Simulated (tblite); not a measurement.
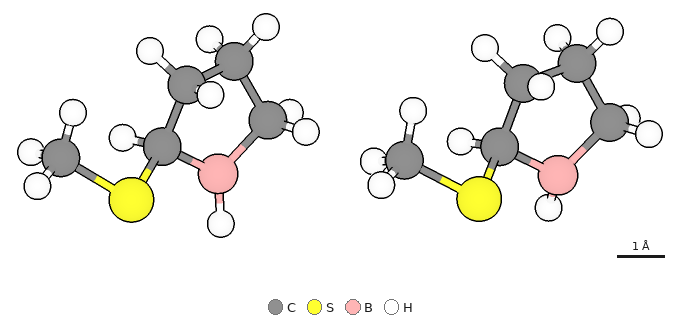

Two geometries of C5H11BS, drawn at one scale. One is the start of a relaxation, the other its converged end. Style: ball-and-stick. Shown at a tilt.

Computed with GFN2-xTB geometry optimisation, gas phase in tblite. 

**Which geometry has the lower energy?**

The left one is the relaxed one. The energy falls by 0.516 eV in 90 geometry steps. The atom that moves furthest after the best rigid fit is an H atom (0.57 Å). By element the largest moves are H 0.57 Å, S 0.21 Å, B 0.11 Å, C 0.11 Å. Near-neighbour distances that change, for instance: C–H 1.118 → 1.090 Å, C–C 1.513 → 1.538 Å, C–S 1.839 → 1.819 Å, B–C 1.585 → 1.570 Å. Bond angles that change, for instance: C–B–H 118.9° → 128.0°, C–B–H 118.4° → 125.9°, S–C–H 111.9° → 104.6°.

Time and hardware: the GFN2-xTB geometry optimisation behind this (18 atoms in its input) took 0.57 s of wall time on one thread of Arm Neoverse V1, with a peak memory of 0.18 GiB. The host was shared with other jobs.
